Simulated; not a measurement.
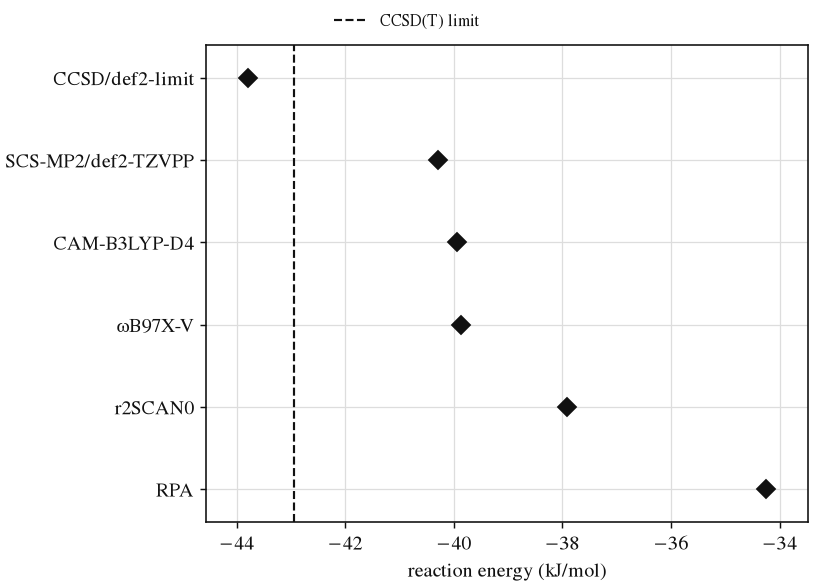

Electronic reaction energy of C₂H₈Si (C[SiH2]C) + BHOBrF (OB(F)Br) → C₂H₇BrSi (C[SiH](C)Br) + BH₂OF (OBF) (SMILES in brackets) at several levels (functionals in def2-TZVPP unless a basis is named), isolated molecules at PBE0-D4 triple-zeta geometries, minima by their frequencies, no zero-point or thermal terms. The line is frozen-core CCSD(T) at the basis limit (MP2 extrapolated from triple and quadruple zeta, plus CCSD(T) less MP2 in a smaller set). RPA holds a correlation term that converges slowly with the basis, so part of the distance to the limit is basis error. No dispersion term is added to r2SCAN0. The distance of SCS-MP2/def2-TZVPP to the limit includes basis error. The limit lies 5.7 kJ/mol from CCSD(T)/def2-TZVPP, so the line itself is uncertain by a part of that.

**What do zero-point energy and temperature add?**

Zero-point change 3.0 kJ/mol; at 298.15 K and 1 bar the CCSD(T) limit plus thermal terms gives an enthalpy of reaction of −39.2 and a free energy of −41.1 kJ/mol (harmonic PBE0-D4 modes, ideal gas).

**Give the values.**

```tsv
level	kJ/mol	less CCSD(T) limit
CCSD/def2-limit	−43.8	−0.8
SCS-MP2/def2-TZVPP	−40.3	2.6
CAM-B3LYP-D4	−39.9	3.0
ωB97X-V	−39.9	3.1
r2SCAN0	−37.9	5.0
RPA	−34.2	8.7
CCSD(T) limit	−42.9	0.0
```

Note: no scalar relativity up to krypton; outer-core shells are correlated without core-valence functions, which makes the correlated values less sure.
